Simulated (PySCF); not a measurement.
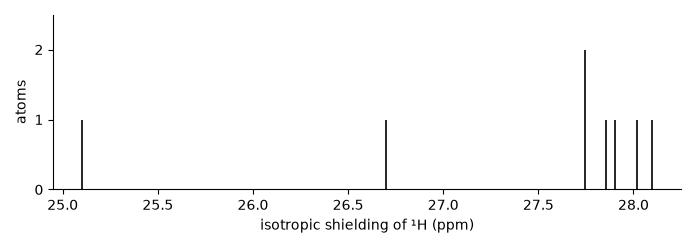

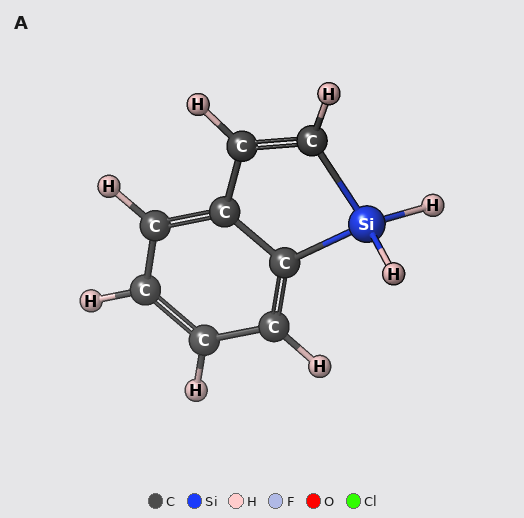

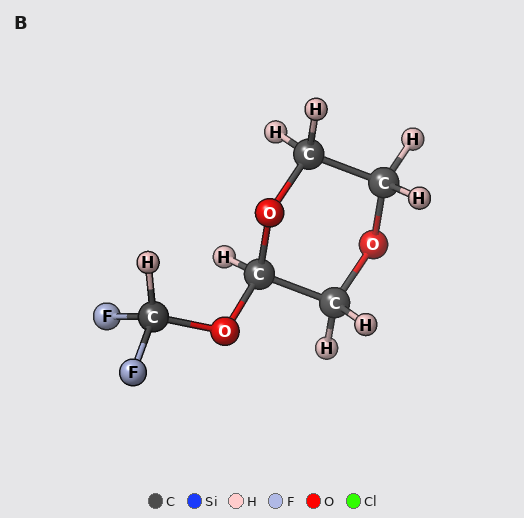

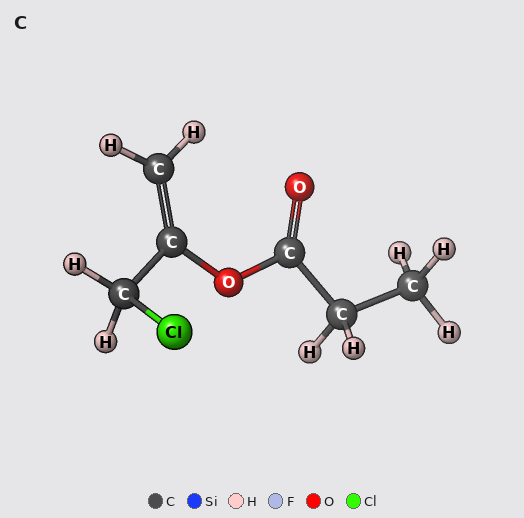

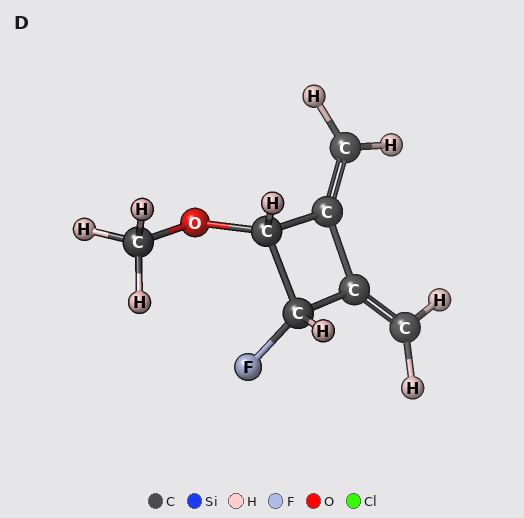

The sticks are computed shieldings of one of the molecules, for one fixed geometry (PBE0-D3(BJ)/def2-SVP) with near-equal lines merged to their mean. Low shielding means a high chemical shift. Method: GIAO ωB97X-D/pcSseg-1 NMR shielding, non-relativistic, gas phase (PySCF 2.14.0).

> Which molecule gives this pattern?

B, `FC(F)O[C@@H]1COCCO1`. Its 8 H atoms give lines at 25.10, 26.70, 27.75 (2 atoms), 27.85, 27.91, 28.02, 28.10 ppm.

Time and hardware: 4 timed runs behind this (wB97X-D/pcSseg-1 NMR shielding; inputs of 17 to 18 atoms) needed 30 to 43 s of wall time each, on one thread (processor not recorded).
